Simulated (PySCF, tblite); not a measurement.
**C7H13AsO3, a cluster of ions: infrared bands, interaction energy, NMR shifts and core binding energies**

Aim: the infrared bands, interaction energy, NMR shifts and core binding energies of `C#CC[As+](C)(C)C` with `O=C([O-])O`.

Programs: tblite 0.8.0 and PySCF 2.14.0. All values are calculated, for the isolated system unless a continuum is named. Atoms count from 0, parts from 1.

## 1. The system as given

24 atoms, charge 0, multiplicity 1; geometry: rigid parts in contact. Parts: 1 = atoms 0–18, `C#CC[As+](C)(C)C`, charge 1; 2 = atoms 19–23, `O=C([O-])O`, charge -1.

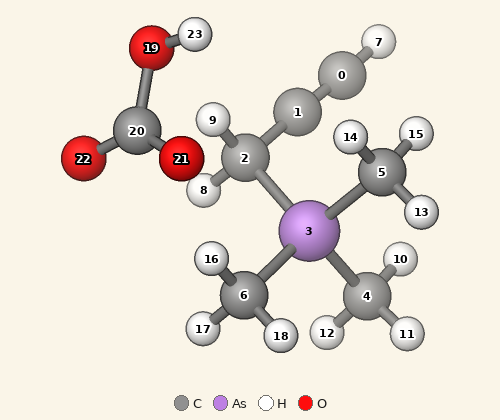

The starting geometry (carbon grey, arsenic purple, hydrogen white, oxygen red), atoms numbered.

## 2. Search for minima with GFN2-xTB

What the job is given:

```
{"job": {"kind": "dock", "xc": "GFN2-xTB", "basis": "xTB"}, "charge": 0, "multiplicity": 1, "parts": [{"atoms": "0-18", "charge": 1, "multiplicity": 1}, {"atoms": "19-23", "charge": -1, "multiplicity": 1}]}
C      0.310960    -3.199752     0.505071
C      0.813686    -2.172348     0.149723
C      1.384737    -0.907843    -0.273160
As     0.000485     0.462902    -0.088057
C     -1.518353    -0.033642    -1.174761
C     -0.549962     0.545648     1.762617
C      0.674464     2.189958    -0.651369
H     -0.079400    -4.127861     0.806311
H      1.708587    -0.961681    -1.319952
H      2.245239    -0.643937     0.354192
H     -1.844780    -1.039044    -0.897792
H     -2.336629     0.671869    -1.011486
H     -1.242030    -0.024755    -2.231860
H     -1.378682     1.249587     1.870055
H      0.283590     0.874138     2.387966
H     -0.871581    -0.446912     2.087207
H      1.530006     2.477142    -0.035572
H      0.982252     2.147943    -1.698800
H     -0.112591     2.938588    -0.540332
O      3.943764     0.297524     1.852073
C      3.596519     1.364088     0.922647
O      2.816601     2.189225     1.393590
O      4.129667     1.272009    -0.169418
H      3.455748     0.500704     2.658787
```

With the program's defaults for keys left out, this is: GFN2-xTB search for minima from random contacts, gas phase.

On the command line:

```
> OMP_NUM_THREADS=1 python cluster_run.py task.json out
```

The driver reads the jobs from task.json and runs them one after another.

Output:

```text
step      E/eV     max force
  0    -981.49814    1.297
  1    -981.53863    1.252
  2    -981.56450    0.906
  3    -981.57127    1.197
  4    -981.58645    0.470
  5    -981.59746    0.435
  6    -981.62277    0.624
  7    -981.64768    0.550
  8    -981.67879    0.564
  9    -981.71714    0.602
 10    -981.76556    0.680
 11    -981.81978    0.754
 12    -981.87581    0.626
 13    -981.93145    0.633
 14    -981.98917    0.652
 15    -982.07808    1.026
 16    -982.16789    1.140
 17    -982.21902    1.075
 18    -982.25254    0.901
 19    -982.29105    0.416
 20    -982.31349    0.394
 21    -982.34743    0.538
 22    -982.37624    0.589
 23    -982.40200    0.448
 24    -982.42929    0.366
 25    -982.45037    0.344
 26    -982.47068    0.445
 27    -982.49018    0.587
 28    -982.50897    0.526
 29    -982.52317    0.317
 30    -982.53555    0.262
 31    -982.54310    0.306
 32    -982.55862    0.400
 33    -982.57115    0.380
 34    -982.58415    0.457
 35    -982.59279    0.220
 36    -982.59879    0.207
 37    -982.60233    0.159
 38    -982.60562    0.147
 39    -982.60857    0.148
 40    -982.61201    0.188
 41    -982.61635    0.184
 42    -982.62242    0.200
 43    -982.62986    0.215
 44    -982.63690    0.184
 45    -982.64229    0.156
 46    -982.64663    0.155
 47    -982.65096    0.144
 48    -982.65564    0.200
 49    -982.65971    0.131
 50    -982.66269    0.124
 51    -982.66503    0.125
 52    -982.66755    0.141
 53    -982.67098    0.112
 54    -982.67335    0.103
 55    -982.67542    0.099
 56    -982.67734    0.133
 57    -982.67993    0.203
 58    -982.68319    0.199
 59    -982.68700    0.157
 60    -982.69098    0.133
 61    -982.69533    0.144
 62    -982.69934    0.262
 63    -982.70367    0.174
 64    -982.70671    0.106
 65    -982.70869    0.124
 66    -982.70952    0.247
 67    -982.71125    0.140
 68    -982.71340    0.131
 69    -982.71591    0.127
 70    -982.71680    0.060
 71    -982.71770    0.067
 72    -982.71841    0.075
 73    -982.71945    0.101
 74    -982.72064    0.098
 75    -982.72185    0.095
 76    -982.72299    0.104
 77    -982.72420    0.084
 78    -982.72616    0.103
 79    -982.72769    0.112
 80    -982.72900    0.074
 81    -982.72971    0.060
 82    -982.73021    0.056
 83    -982.73073    0.052
 84    -982.73148    0.056
 85    -982.73248    0.073
 86    -982.73362    0.064
 87    -982.73463    0.068
 88    -982.73536    0.066
 89    -982.73595    0.064
 90    -982.73657    0.061
 91    -982.73736    0.076
 92    -982.73807    0.088
 93    -982.73879    0.065
 94    -982.73935    0.051
 95    -982.73974    0.043
 96    -982.74004    0.041
 97    -982.74030    0.036
 98    -982.74052    0.030
 99    -982.74068    0.030
100    -982.74084    0.030
101    -982.74106    0.034
102    -982.74133    0.039
103    -982.74160    0.039
104    -982.74181    0.028
105    -982.74198    0.030
106    -982.74214    0.031
107    -982.74230    0.030
108    -982.74247    0.029
109    -982.74268    0.040
110    -982.74296    0.057
111    -982.74332    0.064
112    -982.74373    0.049
113    -982.74410    0.049
114    -982.74442    0.038
115    -982.74473    0.041
116    -982.74506    0.049
117    -982.74542    0.046
118    -982.74583    0.041
119    -982.74623    0.038
120    -982.74654    0.031
121    -982.74673    0.039
122    -982.74687    0.034
123    -982.74700    0.032
124    -982.74715    0.025
125    -982.74728    0.023
126    -982.74738    0.033
127    -982.74749    0.034
128    -982.74759    0.074
129    -982.74774    0.039
130    -982.74792    0.029
131    -982.74808    0.034
132    -982.74824    0.033
133    -982.74840    0.046
134    -982.74859    0.060
135    -982.74883    0.056
136    -982.74909    0.045
137    -982.74927    0.027
138    -982.74936    0.019
139    -982.74942    0.025
140    -982.74948    0.020
141    -982.74956    0.016
142    -982.74964    0.021
143    -982.74974    0.030
144    -982.74986    0.036
145    -982.75003    0.032
146    -982.75022    0.029
147    -982.75039    0.033
148    -982.75055    0.032
149    -982.75071    0.035
150    -982.75089    0.031
151    -982.75107    0.024
152    -982.75123    0.025
153    -982.75137    0.026
154    -982.75149    0.025
155    -982.75158    0.024
156    -982.75165    0.020
157    -982.75171    0.021
158    -982.75178    0.018
159    -982.75183    0.021
160    -982.75186    0.019
161    -982.75189    0.011

distinct minima (kcal/mol above the lowest): 0.00 1.52 1.75 6.30
binding energy -114.301 kcal/mol
```

Run time: 30 s. Hardware: 1 thread of Intel Xeon Platinum 8259CL at 2.50GHz, shared host.

The steps of the relaxation:

| step | energy from step 0 (eV) | largest force (eV/Å) |
| --- | --- | --- |
| 0 | 0.0000 | 1.2978 |
| 6 | -0.1246 | 0.6246 |
| 12 | -0.3777 | 0.6264 |
| 18 | -0.7544 | 0.9007 |
| 24 | -0.9312 | 0.3653 |
| 30 | -1.0374 | 0.2620 |
| 36 | -1.1006 | 0.2077 |
| 42 | -1.1243 | 0.2000 |
| 48 | -1.1575 | 0.1998 |
| 54 | -1.1752 | 0.1034 |
| 60 | -1.1928 | 0.1327 |
| 66 | -1.2114 | 0.2465 |
| 72 | -1.2203 | 0.0757 |
| 78 | -1.2280 | 0.1031 |
| 84 | -1.2333 | 0.0563 |
| 90 | -1.2384 | 0.0612 |
| 96 | -1.2419 | 0.0411 |
| 102 | -1.2432 | 0.0392 |
| 108 | -1.2443 | 0.0297 |
| 114 | -1.2463 | 0.0379 |
| 120 | -1.2484 | 0.0304 |
| 126 | -1.2492 | 0.0331 |
| 132 | -1.2501 | 0.0329 |
| 138 | -1.2512 | 0.0190 |
| 144 | -1.2517 | 0.0363 |
| 150 | -1.2527 | 0.0316 |
| 156 | -1.2535 | 0.0196 |
| 161 | -1.2537 | 0.0114 |

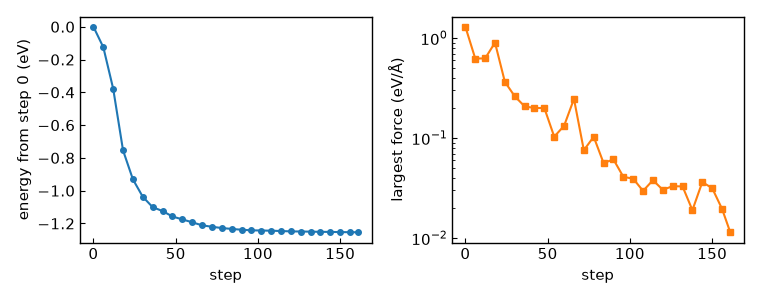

Energy and force, step by step.

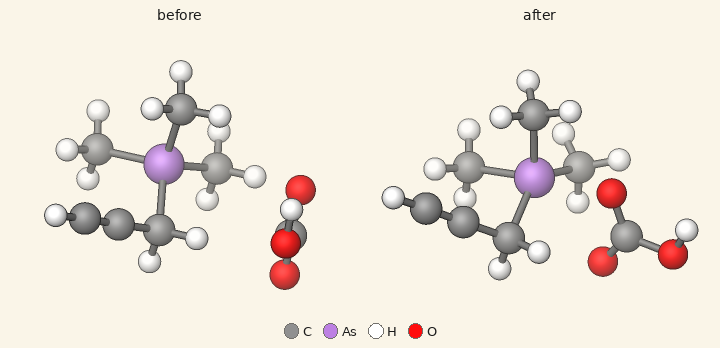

The geometry before (left) and after (right).

Distances of close pairs at the start and the end, largest changes first:

| bond | before (Å) | after (Å) | change (Å) |
| --- | --- | --- | --- |
| O19–C20 | 1.457 | 1.360 | -0.097 |
| As3–C4 | 1.932 | 1.978 | +0.045 |
| C20–O21 | 1.229 | 1.266 | +0.037 |
| C2–As3 | 1.957 | 1.977 | +0.020 |
| C1–C2 | 1.450 | 1.440 | -0.010 |
| As3–C6 | 1.938 | 1.947 | +0.010 |
| C2–H9 | 1.097 | 1.090 | -0.007 |
| C6–H16 | 1.093 | 1.087 | -0.006 |

Contacts between the parts in the structure taken on (a selection, picked against the atoms' radii; other short pairs can be missing):

| atoms | distance (Å) | kind (by distance and angle) | angle (°) |
| --- | --- | --- | --- |
| As3···O21 | 2.31 | pnictogen bond | 177 |

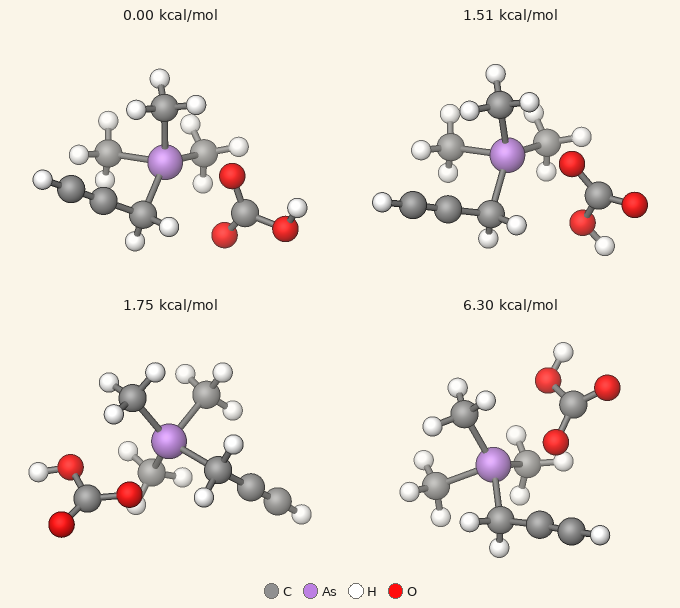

The minima found from 4 starts, with xTB energies counted from the lowest.

## 3. Infrared spectrum: GFN2-xTB

What the job is given:

```
{"job": {"kind": "ir", "xc": "GFN2-xTB", "basis": "xTB"}, "charge": 0, "multiplicity": 1, "parts": [{"atoms": "0-18", "charge": 1, "multiplicity": 1}, {"atoms": "19-23", "charge": -1, "multiplicity": 1}]}
C     -0.221896    -3.184054     0.450050
C      0.520605    -2.286103     0.165917
C      1.423656    -1.207505    -0.142804
As     0.464786     0.497655     0.143413
C     -0.979247     0.098460    -1.147748
C     -0.555118     0.452827     1.787343
C      0.692212     2.341072    -0.441188
H     -0.854827    -3.987889     0.685631
H      1.730285    -1.227846    -1.194137
H      2.309439    -1.260717     0.489561
H     -1.366695    -0.910824    -1.014464
H     -1.803017     0.805497    -1.038385
H     -0.589504     0.185615    -2.164787
H     -1.418775     1.112905     1.686580
H      0.071294     0.777839     2.616098
H     -0.900890    -0.567749     1.960594
H      1.250374     2.918587     0.290604
H      1.224325     2.351213    -1.391950
H     -0.312877     2.752751    -0.565163
O      4.394181     1.428838     1.331385
C      3.205537     1.100991     0.757692
O      2.232830     0.971817     1.557612
O      3.156766     0.951114    -0.450795
H      4.268856     1.509057     2.286621
```

With the program's defaults for keys left out, this is: GFN2-xTB harmonic vibrations, gas phase.

Output:

```text
mode    cm-1     km/mol
  1      35.4      3.12
  2      48.9      0.93
  3      60.8      0.67
  4      77.4      0.10
  5     111.6      5.16
  6     124.3      6.79
  7     153.5      3.54
  8     174.0     39.53
  9     182.0      2.76
 10     185.2     20.00
 11     189.7     35.73
 12     202.6      2.11
 13     226.7      2.71
 14     235.0      6.68
 15     244.5      4.96
 16     294.4      1.54
 17     304.5      1.12
 18     349.7      4.92
 19     514.9    118.93
 20     536.2     59.46
 21     554.4      8.45
 22     559.4     70.99
 23     593.4     29.49
 24     620.7     27.62
 25     630.4     47.07
 26     656.7     99.06
 27     669.6     10.07
 28     705.2      5.87
 29     708.8      0.29
 30     747.2     58.33
 31     764.6    122.50
 32     792.1     73.31
 33     822.2    102.45
 34     836.8     66.35
 35     853.0     72.62
 36     991.9     27.51
 37     997.8    145.56
 38    1069.2      6.15
 39    1121.6     81.43
 40    1151.6     10.55
 41    1271.5      3.97
 42    1278.0     14.73
 43    1309.0     14.13
 44    1326.8    888.25
 45    1364.0     20.67
 46    1395.3      4.38
 47    1410.2      8.16
 48    1414.5      4.33
 49    1419.4      4.49
 50    1456.3      1.54
 51    1457.8      1.77
 52    1728.6    550.95
 53    2267.3     14.85
 54    2905.2      3.77
 55    2932.9     16.39
 56    2953.4      5.96
 57    2957.4     21.02
 58    2964.0      5.90
 59    2969.8     34.46
 60    2974.9      1.55
 61    2986.0      5.15
 62    2996.9     11.88
 63    3003.1      4.52
 64    3020.4      4.24
 65    3386.7     11.28
 66    3503.2     22.49
```

Wall time 4.4 s (1 thread of Intel Xeon Platinum 8259CL at 2.50GHz, shared host); peak memory 0.19 GiB.

The strongest bands and the atoms that carry them:

| cm⁻¹ | km/mol | atoms |
| --- | --- | --- |
| 515 | 118.9 | H23 90 % |
| 765 | 122.5 | H10 13 %, C20 13 %, H18 13 % |
| 822 | 102.5 | H17 22 %, H15 19 %, H13 16 %, H18 10 % |
| 998 | 145.6 | O19 34 %, O22 20 %, C20 20 %, O21 18 % |
| 1327 | 888.2 | C20 54 %, O21 28 %, O22 13 % |
| 1729 | 551.0 | C20 68 %, O22 26 % |

Strongest bands of the parts alone (cm⁻¹, km/mol): part 1: 809 (70), 830 (161), 3378 (50); part 2: 805 (418), 1311 (384), 1879 (818). Tight-binding stretches of bonds to Ge, As and heavier atoms can be hundreds of cm⁻¹ off.

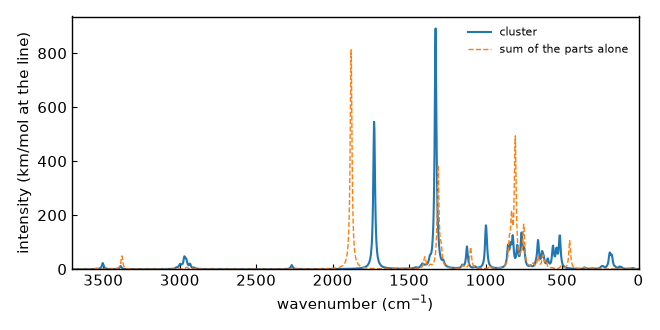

Infrared spectrum, unscaled, lines 14 cm⁻¹ wide, with the parts alone dashed.

On forming the cluster at 298.15 K and 1 atm (harmonic, kcal/mol): zero-point energy +2.44, all enthalpy terms beyond the electronic energy +2.20, −TΔS +13.53.

[end of part 1 of 3]
